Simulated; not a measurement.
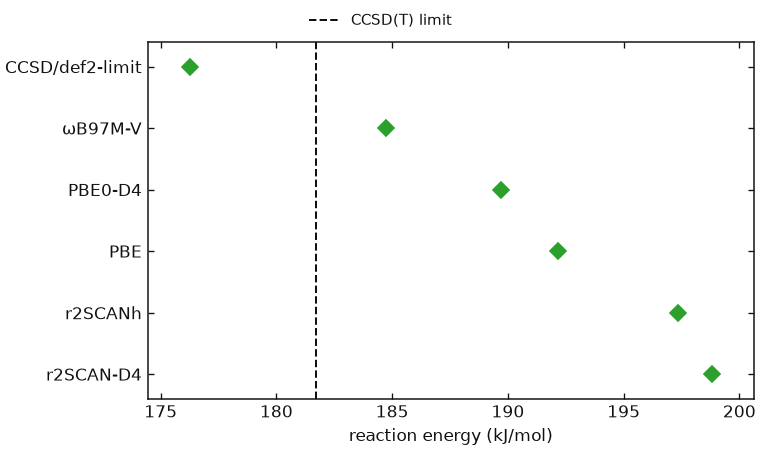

Electronic reaction energy of TiNH₃OClF ([NH2][Ti]([OH])([F])[Cl]) + CH₄ (C) → CH₆FNOTi ([CH3][Ti]([NH2])([OH])[F]) + HCl (Cl) (SMILES in brackets) at several levels (functionals in def2-TZVPP unless a basis is named), isolated molecules at PBE0-D4 triple-zeta geometries, minima by their frequencies, no zero-point or thermal terms. The line is frozen-core CCSD(T) at the basis limit (MP2 extrapolated from triple and quadruple zeta, plus CCSD(T) less MP2 in a smaller set). No dispersion term is added to PBE and r2SCANh.

What do zero-point energy and temperature add?

Zero-point change −11.0 kJ/mol; at 298.15 K and 1 bar the CCSD(T) limit plus thermal terms gives an enthalpy of reaction of 171.3 and a free energy of 170.7 kJ/mol (harmonic PBE0-D4 modes, ideal gas).

What range do the values span, the line included?

From 176.3 kJ/mol (CCSD/def2-limit) to 198.8 kJ/mol (r2SCAN-D4).

Known limits of this run: no scalar relativity up to krypton; outer-core shells are correlated without core-valence functions, which makes the correlated values less sure.
